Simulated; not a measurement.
# Run report: CH$_{2}$BF$_{3}$O (charge +1), geometry relaxation (part 2 of 2)

The same run, continued: CH$_{2}$BF$_{3}$O, charge +1, multiplicity 2; HF/3-21G, UHF. The geometry was optimised with HF/3-21G.

Geometry of the input (Å):
```
O  -0.2234  -1.2716  0.4314
C  0.5129  -0.1432  0.0130
F  1.2459  0.3982  1.0724
B  -0.6463  0.8350  -0.3877
F  -1.1794  0.7857  -1.6139
F  -1.1626  1.7233  0.4613
H  0.3313  -2.0017  0.7407
H  1.2139  -0.3827  -0.7728
```

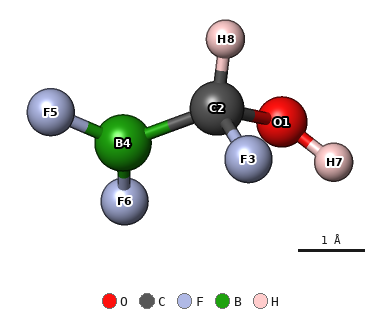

Figure 1. The geometry at step 18 of the log (ball-and-stick view, seen at a tilt; atoms are numbered from 1 in the order of the input).

**Trajectory as extended XYZ, continued**
```
8
Properties=species:S:1:pos:R:3:forces:R:3 step=7 energy=-11817.34055
O    -0.0772   -1.4563    0.2891    0.0132  -0.0133   0.0034
C     0.5879   -0.0576   -0.0980   -0.0552   0.1040  -0.0812
F     1.2823    0.2944    0.9947    0.0255  -0.0002  -0.0056
B    -0.6947    0.8995   -0.4136    0.0889  -0.0407   0.0402
F    -1.1187    0.9564   -1.6574   -0.0144   0.0074  -0.0042
F    -1.2573    1.5429    0.5863   -0.0206  -0.0135  -0.0131
H     0.1641   -1.8734    1.1732   -0.0120  -0.0110  -0.0078
H     1.2058   -0.3630   -0.9300   -0.0255  -0.0327   0.0683
8
Properties=species:S:1:pos:R:3:forces:R:3 step=8 energy=-11817.34219
O    -0.0811   -1.4521    0.3016   -0.0092   0.0023   0.0029
C     0.5885   -0.0564   -0.1028   -0.0154   0.0537  -0.0566
F     1.2952    0.2990    0.9807    0.0162   0.0061  -0.0087
B    -0.6927    0.9015   -0.4143    0.0621  -0.0775   0.0242
F    -1.0982    0.9846   -1.6623   -0.0141   0.0229  -0.0335
F    -1.2808    1.5110    0.5917   -0.0204   0.0094   0.0212
H     0.1649   -1.8669    1.1852   -0.0061  -0.0107   0.0029
H     1.1964   -0.3778   -0.9354   -0.0131  -0.0062   0.0476
8
Properties=species:S:1:pos:R:3:forces:R:3 step=9 energy=-11817.33557 accepted=F
O    -0.1005   -1.4349    0.3677   -0.0152   0.0897  -0.0117
C     0.5910   -0.0546   -0.1295    0.1339  -0.2206   0.0491
F     1.3531    0.3261    0.9069   -0.0698  -0.0213  -0.1034
B    -0.6923    0.8958   -0.4161   -0.5189   0.4217  -0.1865
F    -0.9893    1.1378   -1.6885    0.0861  -0.0722   0.8376
F    -1.3913    1.3526    0.6201    0.4138  -0.3058  -0.7218
H     0.1691   -1.8326    1.2499    0.0141  -0.0170   0.0523
H     1.1524   -0.4472   -0.9661   -0.0441   0.1255   0.0845
8
Properties=species:S:1:pos:R:3:forces:R:3 step=10 energy=-11817.34555
O    -0.0919   -1.4414    0.3319   -0.0072   0.0293  -0.0040
C     0.5913   -0.0558   -0.1156    0.0342  -0.0252  -0.0050
F     1.3238    0.3122    0.9462   -0.0191  -0.0040  -0.0336
B    -0.6906    0.8992   -0.4166   -0.0737   0.0200  -0.0065
F    -1.0506    1.0547   -1.6739    0.0147   0.0292   0.1202
F    -1.3305    1.4311    0.6060    0.0544  -0.0562  -0.1204
H     0.1625   -1.8485    1.2157    0.0033  -0.0102   0.0243
H     1.1783   -0.4086   -0.9495   -0.0065   0.0171   0.0251
8
Properties=species:S:1:pos:R:3:forces:R:3 step=11 energy=-11817.34649
O    -0.1003   -1.4323    0.3638    0.0037   0.0464  -0.0044
C     0.5920   -0.0583   -0.1297    0.0736  -0.1061   0.0317
F     1.3490    0.3243    0.9098   -0.0432  -0.0109  -0.0592
B    -0.6906    0.8951   -0.4194   -0.2748   0.1975  -0.0592
F    -1.0000    1.1332   -1.6821    0.0462  -0.0128   0.4328
F    -1.3800    1.3487    0.6164    0.2105  -0.1584  -0.4030
H     0.1628   -1.8276    1.2501    0.0063  -0.0010   0.0256
H     1.1593   -0.4402   -0.9647   -0.0223   0.0453   0.0358
8
Properties=species:S:1:pos:R:3:forces:R:3 step=12 energy=-11817.35549
O    -0.1104   -1.4066    0.4003   -0.0113  -0.0831  -0.0394
C     0.5835   -0.0855   -0.1502    0.0092  -0.0046   0.0600
F     1.3667    0.3129    0.8706   -0.0150   0.0403  -0.1293
B    -0.6907    0.8832   -0.4279   -0.0078   0.1261  -0.0565
F    -0.9308    1.2634   -1.6642    0.0089   0.0006   0.1034
F    -1.4418    1.2125    0.6051    0.0148  -0.0334  -0.0728
H     0.1863   -1.7453    1.2969   -0.0241  -0.0976   0.1487
H     1.1293   -0.4917   -0.9863    0.0254   0.0517  -0.0141
8
Properties=species:S:1:pos:R:3:forces:R:3 step=13 energy=-11817.32100 accepted=F
O    -0.1028   -1.4387    0.4585    0.2911   0.0542   0.4791
C     0.5506   -0.1273   -0.1641   -0.0288   0.4172  -0.5786
F     1.3615    0.3696    0.7747    0.3549   0.0311   0.7131
B    -0.6736    0.9019   -0.4470   -0.5934  -0.3441  -0.2083
F    -0.8672    1.4254   -1.6434    0.2879  -0.1309   0.3937
F    -1.4880    1.1021    0.5725   -0.0124   0.1466   0.0093
H     0.2058   -1.7607    1.3789   -0.2202   0.2152  -0.5314
H     1.1059   -0.5294   -0.9858   -0.0791  -0.3894  -0.2770
8
Properties=species:S:1:pos:R:3:forces:R:3 step=15 energy=-11817.36754
O    -0.0966   -1.4168    0.4483    0.1085  -0.0453   0.1803
C     0.5722   -0.1153   -0.1757   -0.0442   0.1025  -0.0702
F     1.3876    0.3429    0.7937    0.0089  -0.0124   0.0069
B    -0.6957    0.8670   -0.4395   -0.0994   0.3313  -0.2004
F    -0.8467    1.4215   -1.6300    0.0579  -0.2467   0.4706
F    -1.5070    1.0790    0.5829    0.0553  -0.0711  -0.2117
H     0.1775   -1.7011    1.3790   -0.0728   0.0279  -0.1518
H     1.1010   -0.5344   -1.0144   -0.0141  -0.0861  -0.0238
8
Properties=species:S:1:pos:R:3:forces:R:3 step=16 energy=-11817.36769
O    -0.1031   -1.4020    0.4729    0.0719   0.0079   0.0690
C     0.5747   -0.1153   -0.1827    0.0496   0.2182   0.0482
F     1.4158    0.3427    0.7669    0.0099  -0.0603  -0.0403
B    -0.6811    0.8871   -0.4319   -0.5242  -0.0112  -0.2417
F    -0.8186    1.4633   -1.6158    0.1223  -0.1779   0.6341
F    -1.5537    1.0099    0.5615    0.3525   0.0454  -0.3958
H     0.1782   -1.6864    1.3994   -0.0474   0.0353  -0.0931
H     1.0801   -0.5565   -1.0260   -0.0347  -0.0575   0.0196
8
Properties=species:S:1:pos:R:3:forces:R:3 step=17 energy=-11817.38862
O    -0.0990   -1.3782    0.5292    0.0012  -0.0781   0.1205
C     0.5642   -0.1246   -0.2007   -0.1055  -0.1108  -0.0675
F     1.4458    0.3629    0.6912    0.0864   0.0079  -0.0210
B    -0.6960    0.8677   -0.4455   -0.0285   0.0926   0.0135
F    -0.7204    1.6135   -1.5276    0.0177  -0.0629   0.0753
F    -1.6347    0.8832    0.4834    0.0196  -0.0123  -0.0813
H     0.2106   -1.6481    1.4488   -0.0375   0.0352  -0.0315
H     1.0217   -0.6335   -1.0346    0.0466   0.1285  -0.0080
8
Properties=species:S:1:pos:R:3:forces:R:3 step=18 energy=-11817.39453
O    -0.0890   -1.3635    0.5666    0.0009  -0.1301   0.0701
C     0.5503   -0.1531   -0.2032   -0.2615   0.2323  -0.1757
F     1.4773    0.3526    0.6336    0.1073   0.0078   0.0584
B    -0.7019    0.8638   -0.4424    0.1751  -0.1778   0.0954
F    -0.6457    1.7032   -1.4460    0.0627   0.1148  -0.1618
F    -1.7114    0.7960    0.4007   -0.1165  -0.0279   0.0995
H     0.2398   -1.5943    1.4882   -0.0218  -0.0142   0.0637
H     0.9728   -0.6619   -1.0533    0.0538  -0.0049  -0.0496
8
Properties=species:S:1:pos:R:3:forces:R:3 step=19 energy=-11817.40004
O    -0.0850   -1.3715    0.5890    0.0411  -0.0008   0.0009
C     0.5452   -0.1510   -0.2195   -0.0206  -0.0369   0.0623
F     1.4902    0.3486    0.6035   -0.0072   0.0130  -0.0371
B    -0.7055    0.8609   -0.4376    0.0288   0.0078  -0.0615
F    -0.6093    1.7434   -1.4057   -0.0028   0.0086   0.0146
F    -1.7472    0.7562    0.3647    0.0314  -0.0189  -0.0029
H     0.2447   -1.5699    1.5187   -0.0217  -0.0100  -0.0082
H     0.9590   -0.6738   -1.0688   -0.0491   0.0372   0.0318
8
Properties=species:S:1:pos:R:3:forces:R:3 step=20 energy=-11817.39992 accepted=F
O    -0.0784   -1.3707    0.5968    0.0143  -0.0410   0.0221
C     0.5375   -0.1581   -0.2233   -0.0674  -0.0201   0.0292
F     1.4812    0.3620    0.5853    0.1292   0.0163   0.0524
B    -0.7060    0.8586   -0.4372    0.0350  -0.0932  -0.0409
F    -0.5844    1.7589   -1.3831   -0.0287   0.1071  -0.0683
F    -1.7571    0.7432    0.3494   -0.0329   0.0006   0.0212
H     0.2511   -1.5670    1.5275   -0.0152   0.0103  -0.0244
H     0.9483   -0.6840   -1.0711   -0.0342   0.0199   0.0088
8
Properties=species:S:1:pos:R:3:forces:R:3 step=21 energy=-11817.40098
O    -0.0779   -1.3738    0.5927    0.0056   0.0200   0.0013
C     0.5407   -0.1553   -0.2166   -0.0018   0.0126  -0.0231
F     1.4905    0.3549    0.5940    0.0007  -0.0067  -0.0024
B    -0.7055    0.8592   -0.4408    0.0081   0.0509  -0.0211
F    -0.5984    1.7551   -1.3970   -0.0097  -0.0642   0.0653
F    -1.7511    0.7485    0.3559    0.0061  -0.0028  -0.0284
H     0.2457   -1.5699    1.5248   -0.0042  -0.0055   0.0033
H     0.9482   -0.6759   -1.0687   -0.0048  -0.0044   0.0051
8
Properties=species:S:1:pos:R:3:forces:R:3 step=22 energy=-11817.40123
O    -0.0739   -1.3669    0.6071   -0.0037  -0.0100   0.0182
C     0.5358   -0.1610   -0.2213    0.0252   0.0364   0.0378
F     1.5001    0.3546    0.5701   -0.0024  -0.0179  -0.0160
B    -0.7061    0.8590   -0.4374   -0.0851   0.0359  -0.0488
F    -0.5700    1.7852   -1.3618   -0.0464  -0.0874   0.1244
F    -1.7777    0.7150    0.3221    0.1232   0.0429  -0.1021
H     0.2546   -1.5526    1.5400   -0.0024  -0.0005  -0.0133
H     0.9293   -0.6903   -1.0747   -0.0085   0.0006  -0.0002
8
Properties=species:S:1:pos:R:3:forces:R:3 step=23 energy=-11817.40172
O    -0.0752   -1.3674    0.6073    0.0066   0.0014   0.0063
C     0.5366   -0.1597   -0.2214    0.0254   0.0162   0.0281
F     1.5004    0.3544    0.5714   -0.0186  -0.0156  -0.0223
B    -0.7070    0.8579   -0.4398    0.0060  -0.0080   0.0212
F    -0.5731    1.7834   -1.3619   -0.0252  -0.0006   0.0098
F    -1.7739    0.7175    0.3234    0.0163   0.0125  -0.0357
H     0.2534   -1.5544    1.5400   -0.0032   0.0020  -0.0161
H     0.9310   -0.6888   -1.0746   -0.0074  -0.0079   0.0087
8
Properties=species:S:1:pos:R:3:forces:R:3 step=24 energy=-11817.40197
O    -0.0735   -1.3647    0.6132   -0.0087   0.0069   0.0116
C     0.5365   -0.1595   -0.2205   -0.0009  -0.0245  -0.0175
F     1.5069    0.3531    0.5631    0.0024  -0.0009  -0.0033
B    -0.7068    0.8586   -0.4391    0.0015   0.0022   0.0017
F    -0.5674    1.7950   -1.3492    0.0022   0.0048  -0.0056
F    -1.7840    0.7082    0.3065    0.0012  -0.0079   0.0007
H     0.2586   -1.5520    1.5441    0.0029  -0.0032  -0.0014
H     0.9219   -0.6959   -1.0740   -0.0005   0.0225   0.0139
8
Properties=species:S:1:pos:R:3:forces:R:3 step=25 energy=-11817.40205
O    -0.0746   -1.3624    0.6184    0.0002   0.0049  -0.0043
C     0.5354   -0.1603   -0.2206   -0.0089  -0.0034  -0.0086
F     1.5094    0.3525    0.5582    0.0055  -0.0018   0.0019
B    -0.7067    0.8590   -0.4392   -0.0084   0.0023  -0.0023
F    -0.5625    1.8016   -1.3424    0.0042  -0.0014   0.0015
F    -1.7891    0.7019    0.2975    0.0046  -0.0033   0.0005
H     0.2631   -1.5515    1.5469    0.0025   0.0004   0.0007
H     0.9173   -0.6979   -1.0746    0.0003   0.0023   0.0105
8
Properties=species:S:1:pos:R:3:forces:R:3 step=26 energy=-11817.40206
O    -0.0748   -1.3603    0.6216    0.0003  -0.0036  -0.0022
C     0.5343   -0.1612   -0.2211   -0.0084  -0.0038  -0.0020
F     1.5108    0.3521    0.5542    0.0020   0.0018   0.0005
B    -0.7074    0.8584   -0.4399   -0.0080   0.0204   0.0060
F    -0.5579    1.8076   -1.3356   -0.0022  -0.0134   0.0068
F    -1.7934    0.6969    0.2909    0.0138  -0.0022  -0.0115
H     0.2666   -1.5495    1.5487    0.0012   0.0015   0.0006
H     0.9140   -0.7010   -1.0744    0.0013  -0.0007   0.0017
8
Properties=species:S:1:pos:R:3:forces:R:3 step=27 energy=-11817.40207
O    -0.0752   -1.3599    0.6221    0.0008  -0.0042  -0.0011
C     0.5339   -0.1610   -0.2209   -0.0005   0.0019   0.0082
F     1.5114    0.3515    0.5540    0.0007   0.0016   0.0003
B    -0.7072    0.8593   -0.4393   -0.0036  -0.0010  -0.0051
F    -0.5577    1.8077   -1.3355    0.0012   0.0013   0.0012
F    -1.7940    0.6960    0.2894    0.0015   0.0013   0.0012
H     0.2677   -1.5497    1.5486    0.0000   0.0017  -0.0004
H     0.9132   -0.7011   -1.0741    0.0000  -0.0028  -0.0043
```

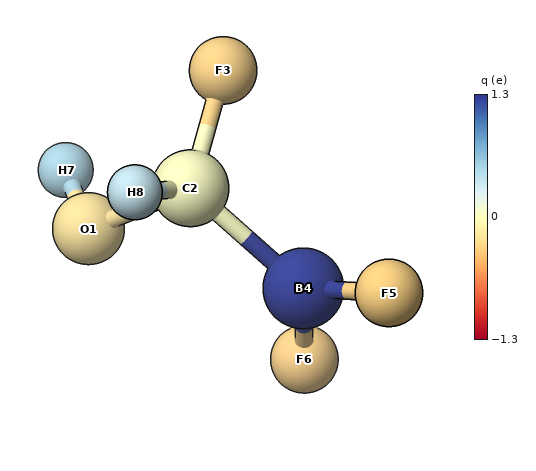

Figure 2. Mulliken charges, as the colour of each atom (ball-and-stick view, seen at an oblique angle; atoms are numbered from 1 in the order of the input; Mulliken charges depend strongly on the basis). By element: O −0.22, C +0.02, F −0.34 to −0.32, B +1.25 and H +0.37 to +0.55 e.

The run behind this (8 atoms in its input) took 80 s (wall time) on one thread of Arm Neoverse N1. Command: `dft run input.yaml --threads 1 --pin off --max-ram 3480MiB --events-out events.jsonl --progress --plain --runs-dir runs`. The host was shared with other jobs. The program was a development build.
